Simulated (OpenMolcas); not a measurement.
**One shape, several levels: H3O+ (oxonium)**

Aim: a comparison of 3 runs (PBE0/STO-3G, r2SCAN/STO-3G, CISD/STO-3G) of H3O+ (oxonium). 

The results are computed with OpenMolcas 26.06.

**1. Starting point**

H3O+: 4 atoms, total charge +1, spin state singlet. SMILES: `[OH3+]`. The O1–H2 distance was set to 1.721 Å, away from the relaxed value. At this shape a bond of the SMILES string is far longer than usual.

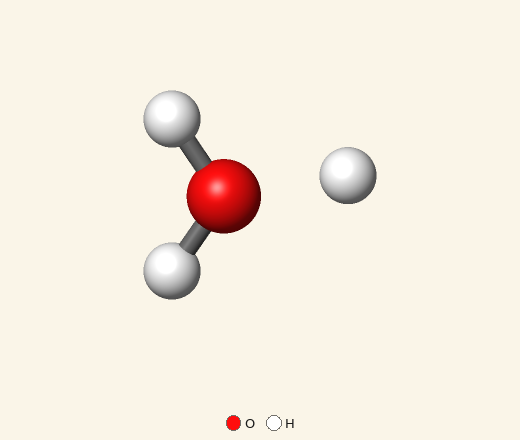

The structure, seen from a chosen angle (oxygen red, hydrogen white).

**2. The energy at PBE0/STO-3G (run 1)**

The input, mol.input:

```
* H3O Kohn-Sham DFT
&gateway
baslib
$CurrDir
basisset
O.STO-3G....
O1 0.182415 -0.796368 -0.111928 angstrom
End of Basis
basisset
H.STO-3G....
H2 0.214230 0.919440 0.016470 angstrom
H3 -0.427045 -1.101968 -0.820708 angstrom
H4 -0.010505 -1.227148 0.751092 angstrom
End of Basis
&seward
gridinput
Grid=UltraFine
End of Grid
&scf
charge
1
ksdft
PBE0
thresholds
1e-10 1e-07 1e-07 1e-05
prorbitals
1 1
```

The basis set STO-3G is read from a file made from the Basis Set Exchange's data (not shown).

Launch:

```bash
$ export MOLCAS_MEM=1860
$ pymolcas mol.input > mol.log
```

The program printed:

```text
--- Start Module: gateway ---
[...]
--- Stop Module: gateway /rc=_RC_ALL_IS_WELL_ ---
--- Start Module: seward ---
[...]
      Basis functions            8
--- Stop Module: seward /rc=_RC_ALL_IS_WELL_ ---
--- Start Module: scf ---
[...]
       Convergence after  14 Iterations
[...]
::    Total KS-DFT energy                             -75.4673807231
[...]
      Total spin, S                                     0.0000000000
[...]
      Total electronic charge=   10.000000
      Total            charge=    1.000000
[...]
      Dipole Moment (debye):
      Origin of the operator (angstrom)=    0.1416   -0.7445   -0.0970
                   X= -1.6002E+00               Y=  2.3068E+00               Z=  6.0847E-01           Total=  2.8727E+00
      Center of Charge (angstrom)
[...]
--- Stop Module: scf /rc=_RC_ALL_IS_WELL_ ---
[...]
```

Run time: 2.8 s. Hardware: 1 thread of AMD EPYC 9R45 (Zen 5), shared host; peak memory 0.37 GiB.

**3. A single-point energy at r2SCAN/STO-3G (run 2)**

The input, mol.inp:

```
&GATEWAY
 BasLib
 $CurrDir
 BasisSet
 O.STO-3G....
 O1 0.182415 -0.796368 -0.111928 angstrom
 End of Basis
 BasisSet
 H.STO-3G....
 H2 0.214230 0.919440 0.016470 angstrom
 H3 -0.427045 -1.101968 -0.820708 angstrom
 H4 -0.010505 -1.227148 0.751092 angstrom
 End of Basis

&SEWARD
 GridInput
 Grid=UltraFine
 End of Grid

&SCF
 Charge
 1
 KSDFT
 2
 1.0 MGGA_X_R2SCAN
 1.0 MGGA_C_R2SCAN
 Thresholds
 1e-10 1e-07 1e-07 1e-05
 PrOrbitals
 1 1
```

The basis set STO-3G is read from a file made from the Basis Set Exchange's data (not shown).

Launch:

```bash
$ export MOLCAS_MEM=1860
$ pymolcas mol.inp > mol.log
```

The program printed:

```text
--- Start Module: gateway ---
[...]
--- Stop Module: gateway /rc=_RC_ALL_IS_WELL_ ---
--- Start Module: seward ---
[...]
      Basis functions            8
--- Stop Module: seward /rc=_RC_ALL_IS_WELL_ ---
--- Start Module: scf ---
[...]
       Convergence after  16 Iterations
[...]
::    Total KS-DFT energy                             -75.5135582879
[...]
      Total spin, S                                     0.0000000000
[...]
      Total electronic charge=   10.000000
      Total            charge=    1.000000
[...]
      Dipole Moment (debye):
      Origin of the operator (angstrom)=    0.1416   -0.7445   -0.0970
                   X= -1.6096E+00               Y=  2.1572E+00               Z=  5.9903E-01           Total=  2.7574E+00
      Center of Charge (angstrom)
[...]
--- Stop Module: scf /rc=_RC_ALL_IS_WELL_ ---
[...]
```

Wall time 3.9 s (1 thread of AMD EPYC 9R45 (Zen 5), shared host); peak memory 0.37 GiB.

**4. The energy at CISD/STO-3G (run 3)**

The input, mol.inp:

```
&GATEWAY
 BasLib = $CurrDir
 BasisSet
 O.STO-3G....
 O1 0.182415 -0.796368 -0.111928 angstrom
 End of Basis
 BasisSet
 H.STO-3G....
 H2 0.214230 0.919440 0.016470 angstrom
 H3 -0.427045 -1.101968 -0.820708 angstrom
 H4 -0.010505 -1.227148 0.751092 angstrom
 End of Basis

&SEWARD

&SCF
 Charge = 1
 Thresholds = 1e-10 1e-07 1e-07 1e-05
 PrOrbitals = 1 1

&MOTRA
 Frozen = 1

&GUGA
 Electrons = 8
 Spin = 1
 Inactive = 4
 Active = 0
 CIAll = 1

&CPF
 SDCI
```

The basis set STO-3G is read from a file made from the Basis Set Exchange's data (not shown).

Launch:

```bash
$ export MOLCAS_MEM=1860
$ pymolcas mol.inp > mol.log
```

The program printed:

```text
--- Start Module: gateway ---
[...]
--- Stop Module: gateway /rc=_RC_ALL_IS_WELL_ ---
[...]
      Basis functions            8
[...]
       Convergence after  14 Iterations
[...]
::    Total SCF energy                                -75.1431772925
[...]
      Total spin, S                                     0.0000000000
[...]
      *** WARNING: Default frozen orbitals is overwritten by user input.
      *** Default values:   1
[...]
--- Start Module: guga ---
[...]
--- Stop Module: guga /rc=_RC_ALL_IS_WELL_ ---
--- Start Module: cpf ---
[...]
      Active orbitals                            0       0
[...]
      Spin quantum number                      0.0
[...]
     FINAL CI ENERGY           -75.23879734
     FINAL CORRELATION ENERGY   -0.09562005  REFERENCE ENERGY     -75.14317729
[...]
     REL. CI ENERGY            -75.23879734
[...]
      Total electronic charge=   10.000000
      Total            charge=    1.000000
[...]
      Dipole Moment (debye):
      Origin of the operator (angstrom)=    0.1416   -0.7445   -0.0970
                   X= -1.6443E+00               Y=  1.3485E+00               Z=  5.4369E-01           Total=  2.1949E+00
      Quadrupole Moment (debye*angstrom):
[...]
--- Stop Module: cpf /rc=_RC_ALL_IS_WELL_ ---
[...]
```

Run time: 1.4 s. Hardware: 1 thread of AMD EPYC 9R45 (Zen 5), shared host; peak memory 0.37 GiB.

**5. Overview of the runs**

```tsv
run	level	integration grid	frozen core orbitals	energy (Eh)	HOMO energy (eV)	LUMO energy (eV)	HOMO–LUMO gap (eV)	wall time
1	PBE0/STO-3G	UltraFine	–	-75.467381	-16.46	-10.48	5.98	2.8 s
2	r2SCAN/STO-3G	UltraFine	–	-75.513558	-14.98	-11.51	3.48	3.9 s
3	CISD/STO-3G	–	1	-75.238797	-21.21	-6.24	14.97	1.4 s
```

**6. What came out**

| quantity | value |
| --- | --- |
| run 3: total energy | -75.23880 Eh |
| run 3: HOMO energy (Hartree–Fock orbitals) | -21.21 eV |
| run 3: LUMO energy (Hartree–Fock orbitals) | -6.24 eV |
| run 3: HOMO–LUMO gap (Hartree–Fock orbitals) | 14.97 eV |
| run 3: correlation energy (1 core orbital frozen) | -95.6 mEh |

What this shows: Totals of different functionals can't be ranked against each other. In runs 1, 2, 3 the basis is minimal, so the values are rough. All runs together took 8.2 s, the longest 3.9 s.
